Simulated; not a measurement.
Si$_{2}$NH$_{9}$: molecular dynamics (part 1 of 3)

The run: molecular dynamics of Si$_{2}$NH$_{9}$. Method and program: RKS PBE-D4/def2-SVP.

It belongs to a series of runs on one base structure; here: dynamics from the highest image of the converged band. Figures and captions count atoms from 1; the log counts them from 0 in places.

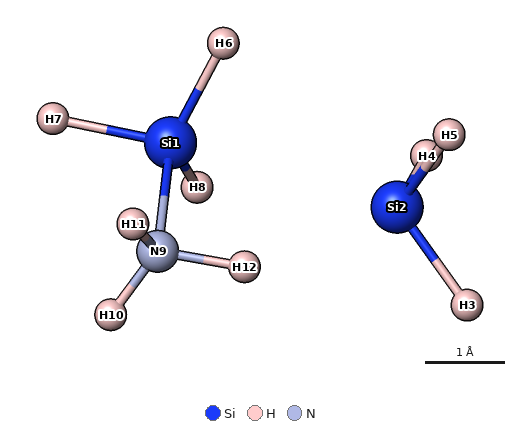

Fig. 1: The input geometry (ball-and-stick view, seen at a tilt; atoms are numbered from 1 in the order of the input).

Input file:
```yaml
crystal:
  periodic: [false, false, false]
  atoms:
    - { symbol: Si, position_ang: [-0.364158, 0.036108, -0.120398] }
    - { symbol: Si, position_ang: [0.002299, -0.249859, 2.882037] }
    - { symbol: H, position_ang: [-0.528444, -1.063477, 4.057357] }
    - { symbol: H, position_ang: [1.336078, -0.923721, 2.58285] }
    - { symbol: H, position_ang: [0.427871, 1.062806, 3.528354] }
    - { symbol: H, position_ang: [0.620261, 1.099956, 0.240694] }
    - { symbol: H, position_ang: [-0.78238, 0.32807, -1.553584] }
    - { symbol: H, position_ang: [0.071018, -1.389686, -0.086521] }
    - { symbol: "N", position_ang: [-2.134894, 0.253245, 0.584143] }
    - { symbol: H, position_ang: [-2.840978, -0.404529, 0.205607] }
    - { symbol: H, position_ang: [-2.502522, 1.217089, 0.500073] }
    - { symbol: H, position_ang: [-1.789553, 0.033998, 1.62349] }
basis:
  gaussian: { orbitals: def2-SVP }
hamiltonian:
  xc: pbe
  dispersion: d4
md:
  timestep: 0.5
  n_steps: 200
  ensemble: nve
  temperature: 300.0
  initial_velocities: maxwell_boltzmann
  seed: 3503
```

Run as:
```bash
dft run input.yaml --threads 2 --pin off --max-ram 3072MiB --backend cpu --events-out ev --progress --plain --runs-dir out
```

The program's output:
```
Engine: dft, aarch64-unknown-linux-gnu
Functional definition: PBE
  parameter kappa = 0.804
  parameter beta = 0.06672455060314922
  exchange = pbe_x(kappa = kappa, mu = beta*pi^2/3)
  correlation = pbe_c(beta = beta)
1086 factors; their error is unknown
mean field evaluation 1: about -17367.8426 eV, gradient 4.8e1 eV
mean field evaluation 2: about -17360.0258 eV, gradient 7.6e1 eV
mean field evaluation 4: about -17373.1591 eV, gradient 3.1e0 eV
mean field evaluation 8: about -17373.2041 eV, gradient 6.8e-2 eV
mean field evaluation 16: about -17373.1230 eV, gradient 3.2e-5 eV
mean field -17373.12302486 eV, -638.4504952377 hartree, gradient 3.2e-5 eV, S^2 0.000000; 0 other end points of the search recorded, 0 dependent functions left out
the calculation of the forces begins
reference -17373.12306509 eV, -638.4504967163 hartree; 22, 22 occupied and 73, 73 virtual orbitals, 1086 factors
md step     0: t =     0.00 fs  T =   300.0 K  F+E_penalty+E_count = -17373.36154577 eV  E_kin = 0.387780 eV  conserved = -17372.97376577 eV  (25 SCF iters)
these checks for a lower state are left out or cut short: starts, cluster_reference, orbital_swaps, neighbouring_geometries, increment
1086 factors; their error is unknown
mean field -17373.11982782 eV, -638.4503777487 hartree, gradient 1.1e-5 eV, S^2 0.000000; 0 other end points of the search recorded, 0 dependent functions left out
the calculation of the forces begins
reference -17373.11986811 eV, -638.4503792296 hartree; 22, 22 occupied and 73, 73 virtual orbitals, 1086 factors
md step     1: t =     0.50 fs  T =   297.6 K  F+E_penalty+E_count = -17373.35839089 eV  E_kin = 0.384647 eV  conserved = -17372.97374363 eV  (30 SCF iters)
[... from here on the SCF iterations and repeated set-up lines of each step are left out, up to the last step ...]
md step     2: t =     1.00 fs  T =   290.8 K  F+E_penalty+E_count = -17373.34957497 eV  E_kin = 0.375896 eV  conserved = -17372.97367901 eV  (30 SCF iters)
md step     3: t =     1.50 fs  T =   280.5 K  F+E_penalty+E_count = -17373.33612757 eV  E_kin = 0.362540 eV  conserved = -17372.97358766 eV  (30 SCF iters)
md step     4: t =     2.00 fs  T =   267.7 K  F+E_penalty+E_count = -17373.31949186 eV  E_kin = 0.346000 eV  conserved = -17372.97349228 eV  (30 SCF iters)
md step     5: t =     2.50 fs  T =   253.6 K  F+E_penalty+E_count = -17373.30117965 eV  E_kin = 0.327767 eV  conserved = -17372.97341283 eV  (29 SCF iters)
md step     6: t =     3.00 fs  T =   239.1 K  F+E_penalty+E_count = -17373.28245258 eV  E_kin = 0.309090 eV  conserved = -17372.97336225 eV  (29 SCF iters)
md step     7: t =     3.50 fs  T =   225.0 K  F+E_penalty+E_count = -17373.26412144 eV  E_kin = 0.290779 eV  conserved = -17372.97334257 eV  (30 SCF iters)
md step     8: t =     4.00 fs  T =   211.3 K  F+E_penalty+E_count = -17373.24651469 eV  E_kin = 0.273169 eV  conserved = -17372.97334606 eV  (30 SCF iters)
md step     9: t =     4.50 fs  T =   198.2 K  F+E_penalty+E_count = -17373.22959820 eV  E_kin = 0.256239 eV  conserved = -17372.97335952 eV  (30 SCF iters)
md step    10: t =     5.00 fs  T =   185.5 K  F+E_penalty+E_count = -17373.21317844 eV  E_kin = 0.239808 eV  conserved = -17372.97337016 eV  (30 SCF iters)
md step    11: t =     5.50 fs  T =   173.1 K  F+E_penalty+E_count = -17373.19710337 eV  E_kin = 0.223734 eV  conserved = -17372.97336969 eV  (30 SCF iters)
md step    12: t =     6.00 fs  T =   160.9 K  F+E_penalty+E_count = -17373.18139336 eV  E_kin = 0.208037 eV  conserved = -17372.97335618 eV  (30 SCF iters)
md step    13: t =     6.50 fs  T =   149.3 K  F+E_penalty+E_count = -17373.16627125 eV  E_kin = 0.192937 eV  conserved = -17372.97333396 eV  (29 SCF iters)
md step    14: t =     7.00 fs  T =   138.3 K  F+E_penalty+E_count = -17373.15209944 eV  E_kin = 0.178790 eV  conserved = -17372.97330912 eV  (29 SCF iters)
md step    15: t =     7.50 fs  T =   128.4 K  F+E_penalty+E_count = -17373.13927426 eV  E_kin = 0.165986 eV  conserved = -17372.97328867 eV  (29 SCF iters)
md step    16: t =     8.00 fs  T =   119.8 K  F+E_penalty+E_count = -17373.12812369 eV  E_kin = 0.154848 eV  conserved = -17372.97327527 eV  (29 SCF iters)
md step    17: t =     8.50 fs  T =   112.6 K  F+E_penalty+E_count = -17373.11886022 eV  E_kin = 0.145592 eV  conserved = -17372.97326801 eV  (28 SCF iters)
md step    18: t =     9.00 fs  T =   107.0 K  F+E_penalty+E_count = -17373.11159541 eV  E_kin = 0.138332 eV  conserved = -17372.97326355 eV  (30 SCF iters)
md step    19: t =     9.50 fs  T =   103.0 K  F+E_penalty+E_count = -17373.10639943 eV  E_kin = 0.133142 eV  conserved = -17372.97325706 eV  (30 SCF iters)
md step    20: t =    10.00 fs  T =   100.7 K  F+E_penalty+E_count = -17373.10337581 eV  E_kin = 0.130131 eV  conserved = -17372.97324520 eV  (30 SCF iters)
md step    21: t =    10.50 fs  T =   100.2 K  F+E_penalty+E_count = -17373.10271381 eV  E_kin = 0.129486 eV  conserved = -17372.97322759 eV  (30 SCF iters)
md step    22: t =    11.00 fs  T =   101.7 K  F+E_penalty+E_count = -17373.10469056 eV  E_kin = 0.131482 eV  conserved = -17372.97320815 eV  (30 SCF iters)
md step    23: t =    11.50 fs  T =   105.5 K  F+E_penalty+E_count = -17373.10960571 eV  E_kin = 0.136411 eV  conserved = -17372.97319503 eV  (30 SCF iters)
md step    24: t =    12.00 fs  T =   111.8 K  F+E_penalty+E_count = -17373.11765469 eV  E_kin = 0.144457 eV  conserved = -17372.97319780 eV  (30 SCF iters)
md step    25: t =    12.50 fs  T =   120.3 K  F+E_penalty+E_count = -17373.12878191 eV  E_kin = 0.155559 eV  conserved = -17372.97322269 eV  (29 SCF iters)
md step    26: t =    13.00 fs  T =   131.0 K  F+E_penalty+E_count = -17373.14258139 eV  E_kin = 0.169311 eV  conserved = -17372.97326996 eV  (30 SCF iters)
md step    27: t =    13.50 fs  T =   143.1 K  F+E_penalty+E_count = -17373.15829934 eV  E_kin = 0.184968 eV  conserved = -17372.97333179 eV  (29 SCF iters)
md step    28: t =    14.00 fs  T =   155.9 K  F+E_penalty+E_count = -17373.17495758 eV  E_kin = 0.201562 eV  conserved = -17372.97339536 eV  (30 SCF iters)
md step    29: t =    14.50 fs  T =   168.7 K  F+E_penalty+E_count = -17373.19155431 eV  E_kin = 0.218107 eV  conserved = -17372.97344772 eV  (30 SCF iters)
md step    30: t =    15.00 fs  T =   180.9 K  F+E_penalty+E_count = -17373.20726491 eV  E_kin = 0.233784 eV  conserved = -17372.97348117 eV  (30 SCF iters)
md step    31: t =    15.50 fs  T =   191.9 K  F+E_penalty+E_count = -17373.22156397 eV  E_kin = 0.248069 eV  conserved = -17372.97349537 eV  (30 SCF iters)
md step    32: t =    16.00 fs  T =   201.7 K  F+E_penalty+E_count = -17373.23422949 eV  E_kin = 0.260732 eV  conserved = -17372.97349726 eV  (30 SCF iters)
md step    33: t =    16.50 fs  T =   210.2 K  F+E_penalty+E_count = -17373.24523722 eV  E_kin = 0.271741 eV  conserved = -17372.97349630 eV  (30 SCF iters)
md step    34: t =    17.00 fs  T =   217.5 K  F+E_penalty+E_count = -17373.25460639 eV  E_kin = 0.281105 eV  conserved = -17372.97350099 eV  (30 SCF iters)
md step    35: t =    17.50 fs  T =   223.4 K  F+E_penalty+E_count = -17373.26226966 eV  E_kin = 0.288756 eV  conserved = -17372.97351379 eV  (30 SCF iters)
md step    36: t =    18.00 fs  T =   227.8 K  F+E_penalty+E_count = -17373.26803369 eV  E_kin = 0.294504 eV  conserved = -17372.97352979 eV  (28 SCF iters)
md step    37: t =    18.50 fs  T =   230.6 K  F+E_penalty+E_count = -17373.27165025 eV  E_kin = 0.298109 eV  conserved = -17372.97354079 eV  (30 SCF iters)
md step    38: t =    19.00 fs  T =   231.6 K  F+E_penalty+E_count = -17373.27295550 eV  E_kin = 0.299419 eV  conserved = -17372.97353645 eV  (29 SCF iters)
md step    39: t =    19.50 fs  T =   230.9 K  F+E_penalty+E_count = -17373.27201960 eV  E_kin = 0.298507 eV  conserved = -17372.97351292 eV  (30 SCF iters)
md step    40: t =    20.00 fs  T =   228.8 K  F+E_penalty+E_count = -17373.26921943 eV  E_kin = 0.295747 eV  conserved = -17372.97347223 eV  (30 SCF iters)
md step    41: t =    20.50 fs  T =   225.7 K  F+E_penalty+E_count = -17373.26520206 eV  E_kin = 0.291778 eV  conserved = -17372.97342440 eV  (28 SCF iters)
md step    42: t =    21.00 fs  T =   222.3 K  F+E_penalty+E_count = -17373.26072873 eV  E_kin = 0.287344 eV  conserved = -17372.97338434 eV  (28 SCF iters)
md step    43: t =    21.50 fs  T =   219.0 K  F+E_penalty+E_count = -17373.25644345 eV  E_kin = 0.283077 eV  conserved = -17372.97336686 eV  (28 SCF iters)
md step    44: t =    22.00 fs  T =   216.0 K  F+E_penalty+E_count = -17373.25264134 eV  E_kin = 0.279262 eV  conserved = -17372.97337975 eV  (29 SCF iters)
md step    45: t =    22.50 fs  T =   213.3 K  F+E_penalty+E_count = -17373.24913344 eV  E_kin = 0.275711 eV  conserved = -17372.97342221 eV  (30 SCF iters)
md step    46: t =    23.00 fs  T =   210.3 K  F+E_penalty+E_count = -17373.24527056 eV  E_kin = 0.271790 eV  conserved = -17372.97348048 eV  (29 SCF iters)
md step    47: t =    23.50 fs  T =   206.3 K  F+E_penalty+E_count = -17373.24015376 eV  E_kin = 0.266621 eV  conserved = -17372.97353294 eV  (29 SCF iters)
md step    48: t =    24.00 fs  T =   200.7 K  F+E_penalty+E_count = -17373.23296625 eV  E_kin = 0.259408 eV  conserved = -17372.97355857 eV  (29 SCF iters)
md step    49: t =    24.50 fs  T =   193.2 K  F+E_penalty+E_count = -17373.22330579 eV  E_kin = 0.249762 eV  conserved = -17372.97354395 eV  (30 SCF iters)
md step    50: t =    25.00 fs  T =   184.1 K  F+E_penalty+E_count = -17373.21139435 eV  E_kin = 0.237906 eV  conserved = -17372.97348871 eV  (30 SCF iters)
md step    51: t =    25.50 fs  T =   173.8 K  F+E_penalty+E_count = -17373.19808503 eV  E_kin = 0.224679 eV  conserved = -17372.97340627 eV  (29 SCF iters)
md step    52: t =    26.00 fs  T =   163.5 K  F+E_penalty+E_count = -17373.18466454 eV  E_kin = 0.211348 eV  conserved = -17372.97331691 eV  (30 SCF iters)
md step    53: t =    26.50 fs  T =   154.2 K  F+E_penalty+E_count = -17373.17253415 eV  E_kin = 0.199293 eV  conserved = -17372.97324126 eV  (30 SCF iters)
md step    54: t =    27.00 fs  T =   146.7 K  F+E_penalty+E_count = -17373.16288177 eV  E_kin = 0.189687 eV  conserved = -17372.97319463 eV  (31 SCF iters)
md step    55: t =    27.50 fs  T =   141.8 K  F+E_penalty+E_count = -17373.15644745 eV  E_kin = 0.183266 eV  conserved = -17372.97318097 eV  (28 SCF iters)
md step    56: t =    28.00 fs  T =   139.4 K  F+E_penalty+E_count = -17373.15344808 eV  E_kin = 0.180251 eV  conserved = -17372.97319660 eV  (31 SCF iters)
md step    57: t =    28.50 fs  T =   139.6 K  F+E_penalty+E_count = -17373.15364414 eV  E_kin = 0.180414 eV  conserved = -17372.97323029 eV  (30 SCF iters)
md step    58: t =    29.00 fs  T =   141.8 K  F+E_penalty+E_count = -17373.15650981 eV  E_kin = 0.183240 eV  conserved = -17372.97326948 eV  (31 SCF iters)
md step    59: t =    29.50 fs  T =   145.5 K  F+E_penalty+E_count = -17373.16143176 eV  E_kin = 0.188128 eV  conserved = -17372.97330350 eV  (31 SCF iters)
md step    60: t =    30.00 fs  T =   150.5 K  F+E_penalty+E_count = -17373.16787917 eV  E_kin = 0.194553 eV  conserved = -17372.97332610 eV  (30 SCF iters)
md step    61: t =    30.50 fs  T =   156.4 K  F+E_penalty+E_count = -17373.17550265 eV  E_kin = 0.202165 eV  conserved = -17372.97333775 eV  (29 SCF iters)
md step    62: t =    31.00 fs  T =   163.1 K  F+E_penalty+E_count = -17373.18413434 eV  E_kin = 0.210792 eV  conserved = -17372.97334265 eV  (29 SCF iters)
md step    63: t =    31.50 fs  T =   170.5 K  F+E_penalty+E_count = -17373.19370442 eV  E_kin = 0.220354 eV  conserved = -17372.97335069 eV  (29 SCF iters)
md step    64: t =    32.00 fs  T =   178.5 K  F+E_penalty+E_count = -17373.20409751 eV  E_kin = 0.230728 eV  conserved = -17372.97336989 eV  (29 SCF iters)
md step    65: t =    32.50 fs  T =   186.9 K  F+E_penalty+E_count = -17373.21502878 eV  E_kin = 0.241627 eV  conserved = -17372.97340201 eV  (30 SCF iters, 3 dispersion substeps)
md step    66: t =    33.00 fs  T =   195.4 K  F+E_penalty+E_count = -17373.22601179 eV  E_kin = 0.252570 eV  conserved = -17372.97344132 eV  (31 SCF iters, 3 dispersion substeps)
md step    67: t =    33.50 fs  T =   203.4 K  F+E_penalty+E_count = -17373.23645353 eV  E_kin = 0.262979 eV  conserved = -17372.97347421 eV  (30 SCF iters, 3 dispersion substeps)
md step    68: t =    34.00 fs  T =   210.7 K  F+E_penalty+E_count = -17373.24586001 eV  E_kin = 0.272373 eV  conserved = -17372.97348699 eV  (30 SCF iters, 3 dispersion substeps)
md step    69: t =    34.50 fs  T =   217.1 K  F+E_penalty+E_count = -17373.25405593 eV  E_kin = 0.280585 eV  conserved = -17372.97347079 eV  (29 SCF iters, 3 dispersion substeps)
md step    70: t =    35.00 fs  T =   222.7 K  F+E_penalty+E_count = -17373.26131485 eV  E_kin = 0.287887 eV  conserved = -17372.97342823 eV  (29 SCF iters, 3 dispersion substeps)
md step    71: t =    35.50 fs  T =   228.2 K  F+E_penalty+E_count = -17373.26831667 eV  E_kin = 0.294944 eV  conserved = -17372.97337304 eV  (29 SCF iters, 3 dispersion substeps)
md step    72: t =    36.00 fs  T =   234.1 K  F+E_penalty+E_count = -17373.27593571 eV  E_kin = 0.302611 eV  conserved = -17372.97332466 eV  (30 SCF iters, 3 dispersion substeps)
md step    73: t =    36.50 fs  T =   241.1 K  F+E_penalty+E_count = -17373.28494113 eV  E_kin = 0.311640 eV  conserved = -17372.97330073 eV  (29 SCF iters, 3 dispersion substeps)
md step    74: t =    37.00 fs  T =   249.4 K  F+E_penalty+E_count = -17373.29572939 eV  E_kin = 0.322421 eV  conserved = -17372.97330868 eV  (28 SCF iters, 3 dispersion substeps)
md step    75: t =    37.50 fs  T =   259.1 K  F+E_penalty+E_count = -17373.30819460 eV  E_kin = 0.334848 eV  conserved = -17372.97334649 eV  (29 SCF iters, 3 dispersion substeps)
md step    76: t =    38.00 fs  T =   269.5 K  F+E_penalty+E_count = -17373.32176183 eV  E_kin = 0.348359 eV  conserved = -17372.97340316 eV  (29 SCF iters, 3 dispersion substeps)
md step    77: t =    38.50 fs  T =   280.1 K  F+E_penalty+E_count = -17373.33555575 eV  E_kin = 0.362092 eV  conserved = -17372.97346400 eV  (29 SCF iters, 3 dispersion substeps)
md step    78: t =    39.00 fs  T =   290.2 K  F+E_penalty+E_count = -17373.34862977 eV  E_kin = 0.375115 eV  conserved = -17372.97351517 eV  (29 SCF iters, 3 dispersion substeps)
md step    79: t =    39.50 fs  T =   299.1 K  F+E_penalty+E_count = -17373.36018376 eV  E_kin = 0.386637 eV  conserved = -17372.97354663 eV  (30 SCF iters, 3 dispersion substeps)
md step    80: t =    40.00 fs  T =   306.5 K  F+E_penalty+E_count = -17373.36972065 eV  E_kin = 0.396166 eV  conserved = -17372.97355474 eV  (30 SCF iters, 3 dispersion substeps)
md step    81: t =    40.50 fs  T =   312.2 K  F+E_penalty+E_count = -17373.37711205 eV  E_kin = 0.403572 eV  conserved = -17372.97354044 eV  (30 SCF iters, 3 dispersion substeps)
md step    82: t =    41.00 fs  T =   316.5 K  F+E_penalty+E_count = -17373.38257570 eV  E_kin = 0.409065 eV  conserved = -17372.97351041 eV  (30 SCF iters, 3 dispersion substeps)
md step    83: t =    41.50 fs  T =   319.6 K  F+E_penalty+E_count = -17373.38657263 eV  E_kin = 0.413099 eV  conserved = -17372.97347388 eV  (29 SCF iters, 3 dispersion substeps)
md step    84: t =    42.00 fs  T =   322.0 K  F+E_penalty+E_count = -17373.38966186 eV  E_kin = 0.416223 eV  conserved = -17372.97343934 eV  (29 SCF iters, 3 dispersion substeps)
md step    85: t =    42.50 fs  T =   324.1 K  F+E_penalty+E_count = -17373.39236170 eV  E_kin = 0.418948 eV  conserved = -17372.97341404 eV  (29 SCF iters, 3 dispersion substeps)
md step    86: t =    43.00 fs  T =   326.2 K  F+E_penalty+E_count = -17373.39505421 eV  E_kin = 0.421656 eV  conserved = -17372.97339845 eV  (30 SCF iters, 3 dispersion substeps)
md step    87: t =    43.50 fs  T =   328.5 K  F+E_penalty+E_count = -17373.39797184 eV  E_kin = 0.424583 eV  conserved = -17372.97338864 eV  (29 SCF iters, 3 dispersion substeps)
md step    88: t =    44.00 fs  T =   331.0 K  F+E_penalty+E_count = -17373.40125345 eV  E_kin = 0.427874 eV  conserved = -17372.97337985 eV  (30 SCF iters, 3 dispersion substeps)
md step    89: t =    44.50 fs  T =   333.9 K  F+E_penalty+E_count = -17373.40502833 eV  E_kin = 0.431661 eV  conserved = -17372.97336778 eV  (29 SCF iters, 3 dispersion substeps)
md step    90: t =    45.00 fs  T =   337.4 K  F+E_penalty+E_count = -17373.40947815 eV  E_kin = 0.436125 eV  conserved = -17372.97335269 eV  (29 SCF iters, 3 dispersion substeps)
md step    91: t =    45.50 fs  T =   341.6 K  F+E_penalty+E_count = -17373.41482876 eV  E_kin = 0.441489 eV  conserved = -17372.97334004 eV  (29 SCF iters, 3 dispersion substeps)
md step    92: t =    46.00 fs  T =   346.5 K  F+E_penalty+E_count = -17373.42127010 eV  E_kin = 0.447934 eV  conserved = -17372.97333656 eV  (29 SCF iters, 3 dispersion substeps)
md step    93: t =    46.50 fs  T =   352.4 K  F+E_penalty+E_count = -17373.42885479 eV  E_kin = 0.455509 eV  conserved = -17372.97334612 eV  (29 SCF iters, 3 dispersion substeps)
md step    94: t =    47.00 fs  T =   359.0 K  F+E_penalty+E_count = -17373.43744147 eV  E_kin = 0.464075 eV  conserved = -17372.97336649 eV  (26 SCF iters, 3 dispersion substeps)
md step    95: t =    47.50 fs  T =   366.2 K  F+E_penalty+E_count = -17373.44672619 eV  E_kin = 0.473335 eV  conserved = -17372.97339105 eV  (29 SCF iters, 3 dispersion substeps)
md step    96: t =    48.00 fs  T =   373.6 K  F+E_penalty+E_count = -17373.45634622 eV  E_kin = 0.482936 eV  conserved = -17372.97340981 eV  (29 SCF iters, 3 dispersion substeps)
md step    97: t =    48.50 fs  T =   381.1 K  F+E_penalty+E_count = -17373.46601508 eV  E_kin = 0.492598 eV  conserved = -17372.97341663 eV  (29 SCF iters, 3 dispersion substeps)
md step    98: t =    49.00 fs  T =   388.5 K  F+E_penalty+E_count = -17373.47562203 eV  E_kin = 0.502213 eV  conserved = -17372.97340890 eV  (28 SCF iters, 3 dispersion substeps)
md step    99: t =    49.50 fs  T =   396.0 K  F+E_penalty+E_count = -17373.48527282 eV  E_kin = 0.511884 eV  conserved = -17372.97338871 eV  (28 SCF iters, 3 dispersion substeps)
md step   100: t =    50.00 fs  T =   403.8 K  F+E_penalty+E_count = -17373.49526071 eV  E_kin = 0.521900 eV  conserved = -17372.97336024 eV  (28 SCF iters, 3 dispersion substeps)
md step   101: t =    50.50 fs  T =   412.1 K  F+E_penalty+E_count = -17373.50598905 eV  E_kin = 0.532657 eV  conserved = -17372.97333176 eV  (28 SCF iters, 3 dispersion substeps)
md step   102: t =    51.00 fs  T =   421.3 K  F+E_penalty+E_count = -17373.51785579 eV  E_kin = 0.544545 eV  conserved = -17372.97331059 eV  (28 SCF iters, 3 dispersion substeps)
md step   103: t =    51.50 fs  T =   431.6 K  F+E_penalty+E_count = -17373.53113918 eV  E_kin = 0.557836 eV  conserved = -17372.97330343 eV  (28 SCF iters, 3 dispersion substeps)
md step   104: t =    52.00 fs  T =   443.0 K  F+E_penalty+E_count = -17373.54590367 eV  E_kin = 0.572591 eV  conserved = -17372.97331240 eV  (28 SCF iters, 3 dispersion substeps)
md step   105: t =    52.50 fs  T =   455.4 K  F+E_penalty+E_count = -17373.56196139 eV  E_kin = 0.588624 eV  conserved = -17372.97333757 eV  (28 SCF iters, 3 dispersion substeps)
md step   106: t =    53.00 fs  T =   468.4 K  F+E_penalty+E_count = -17373.57889079 eV  E_kin = 0.605517 eV  conserved = -17372.97337374 eV  (28 SCF iters, 3 dispersion substeps)
md step   107: t =    53.50 fs  T =   481.7 K  F+E_penalty+E_count = -17373.59612201 eV  E_kin = 0.622708 eV  conserved = -17372.97341356 eV  (28 SCF iters, 3 dispersion substeps)
```

Run time: the PBE-D4/def2-SVP dynamics run behind this (12 atoms in its input) needed 4.3 min on 2 threads of Arm Neoverse V2, with a peak memory of 0.13 GiB. The host was shared with other jobs. The program was a development build.
